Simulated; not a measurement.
# Calculations on AlN2H5ClF

## 1. Relaxation

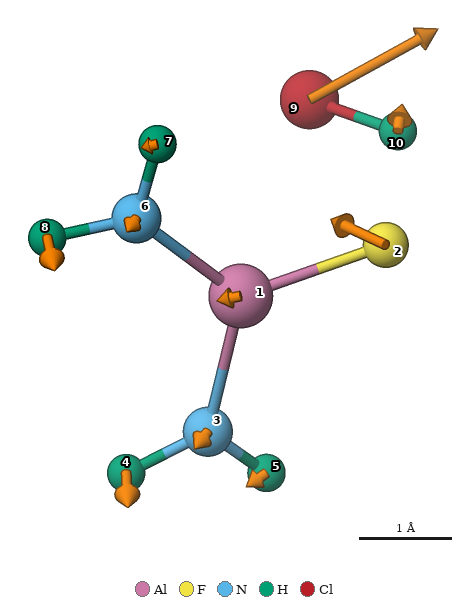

A relaxation of AlN₂H₅ClF. The starting structure is drawn; orange arrows show the displacements, at their true length. The two geometries are superimposed by the best rigid fit.

Style: ball-and-stick. Shown from a free direction.

The run was meant to prepare an end point of a later path (reaction) calculation, from a guessed geometry; whether the relaxed structure still is that end point isn't judged here.

The calculation used RHF/6-31G* in the program. Set-up: no spin polarisation; force threshold 0.03 eV/Å; at most 50 steps.

Atoms of which element are displaced furthest, and by how much?

Chlorine: up to 1.64 Å, against 0.95 Å for fluorine.

What did the optimiser do to the structure, and how much energy did it gain?

The largest move after the best rigid fit is that of Cl9, 1.64 Å. By element the largest moves are Cl 1.64 Å, F 0.95 Å, H 0.63 Å, N 0.30 Å, Al 0.29 Å. Near-neighbour distances that change, for instance: Al1–Cl9 3.433 → 4.759 Å, Cl9–H10 1.317 → 1.272 Å, Al1–F2 1.674 → 1.655 Å. After 19 accepted moves (21 points after the start) the energy has fallen by 9.90 kJ/mol. Largest force component: 1.2 eV/Å at the start, 0.011 eV/Å at the end. The line search rejected the trial steps at points 14, 20 of the run, counted from 0. The forces were under the threshold at step 13 (counted from 0), but the run went on from there. Cost: 57 s on 1 thread of Intel(R) Xeon(R) Platinum 8488C (Sapphire Rapids) (shared host), peak memory 0.2 GiB.

Limits of the set-up: Hartree-Fock leaves out electron correlation.

## 2. Relaxation

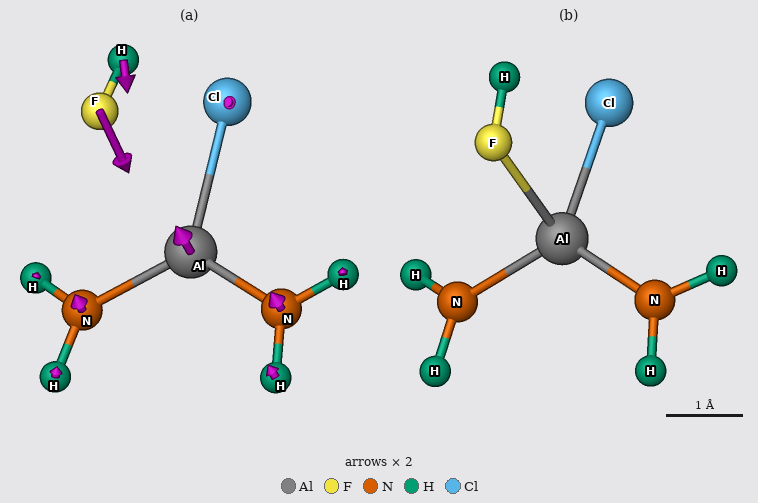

The structure of AlN₂H₅ClF before (left) and after (right) a relaxation, at one scale. The purple arrows give the displacements, magnified 2 times.

The picture is a ball-and-stick view, seen at a tilt.

The run was meant to prepare an end point of a later path (reaction) calculation, from a guessed geometry; whether the relaxed structure still is that end point isn't judged here.

Computed with an electronic-structure code, RHF/6-31G*.

The input:
```yaml
crystal:
  periodic: [false, false, false]
  atoms:
    - { symbol: Al, position_ang: [0.031303, 0.659576, -0.572749] }
    - { symbol: F, position_ang: [-0.016911, 0.157658, 2.267032] }
    - { symbol: "N", position_ang: [1.591394, -0.028557, -1.011572] }
    - { symbol: H, position_ang: [1.721167, -0.898646, -1.482169] }
    - { symbol: H, position_ang: [2.472128, 0.367759, -0.760432] }
    - { symbol: "N", position_ang: [-1.546737, 0.021019, -1.021209] }
    - { symbol: H, position_ang: [-1.712555, -0.873664, -1.430448] }
    - { symbol: H, position_ang: [-2.410567, 0.483488, -0.831631] }
    - { symbol: Cl, position_ang: [0.05728, 2.646367, 0.378343] }
    - { symbol: H, position_ang: [-0.016302, 1.0653, 2.405036] }
basis:
  gaussian: { orbitals: "6-31G*" }
hamiltonian:
  xc: hf
relax:
  f_tol: 0.03
  max_steps: 50
```

Command:
```bash
dft run input.yaml --threads 1 --pin off --max-ram 2048MiB --backend cpu --events-out ev --progress --plain --runs-dir out
```

Question: Summarise the run.

Answer: F2 moves most after the best rigid fit: 0.53 Å. By element the largest moves are F 0.53 Å, Al 0.25 Å, H 0.23 Å, N 0.16 Å, Cl 0.08 Å. Near-neighbour distances that change, for instance: Al1–F2 2.884 → 2.117 Å, Al1–Cl9 2.203 → 2.164 Å, Al1–N3 1.761 → 1.773 Å, F2–H10 0.918 → 0.924 Å. New bonds form, among them: Al1–F2 (2.88 → 2.12 Å). Bond angles that change, for instance: N3–Al1–N6 126.1° → 123.2°. Over 6 geometry steps the energy falls by 0.177 eV. The largest force component goes from 0.72 to 0.014 eV/Å.

Limits of the set-up: the start holds two separate molecules, 2.6 Å apart at their closest, whose relative position is a soft coordinate and is computed without a dispersion correction; Hartree-Fock leaves out electron correlation.

## 3. Path

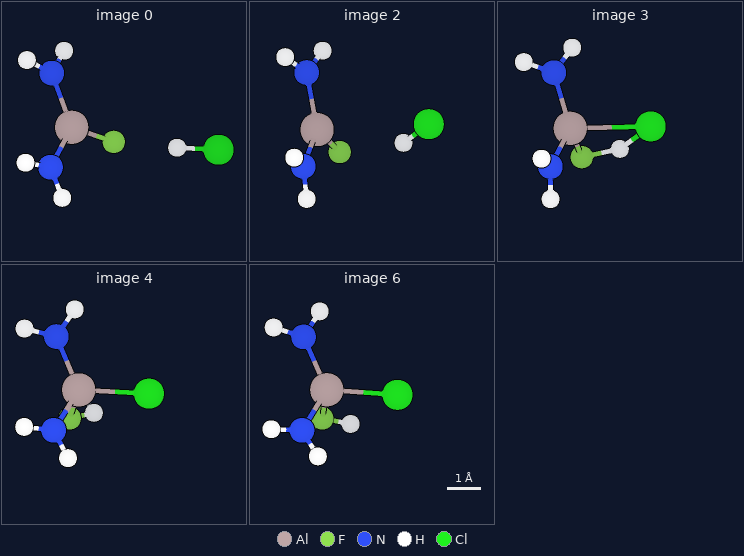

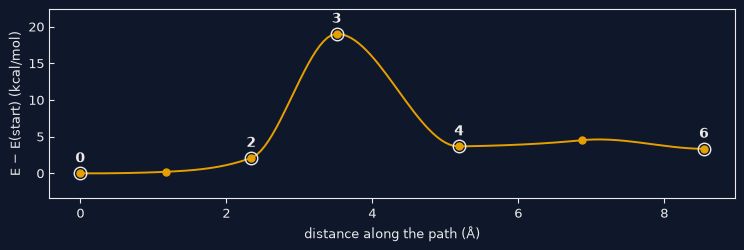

A search for the minimum-energy path of AlN$_{2}$H$_{5}$ClF by the nudged elastic band. Images are numbered from 0 (start) to 6 (end). Style: ball-and-stick. Shown at a tilt.

Level of theory: RHF/6-31G*. Run with 5 movable images; climbing image; force threshold 0.05 eV/Å; iteration limit 60; starting path through a guess of the saddle point.

### Describe the mechanism and the energy profile.

The path has more than one stage, and so few images may leave a stage unresolved. Breaking: Cl–H (1.27 → 2.59 Å). Forming: Al–Cl (4.76 → 2.16 Å), F–H (1.97 → 0.92 Å). The energy climbs by 19.0 kcal/mol to image 3 and then falls by 15.7 kcal/mol, so the end point sits at +3.3 kcal/mol. The profile has 2 maxima (images 3, 5) with a dip at image 4 (+3.7 kcal/mol), so the process runs in steps. The band converged in 19 iterations. The largest component of the band force went from 14 to 0.028 eV/Å. The climbing image converged on the top of the path. Its vibrational analysis gives one imaginary mode (1284i cm⁻¹), as a transition state must have.

Limits of the set-up: Hartree-Fock leaves out electron correlation.

The run took 3.1 min on 1 thread of Intel(R) Xeon(R) Platinum 8488C (Sapphire Rapids), on a shared host, peak memory 0.2 GiB.
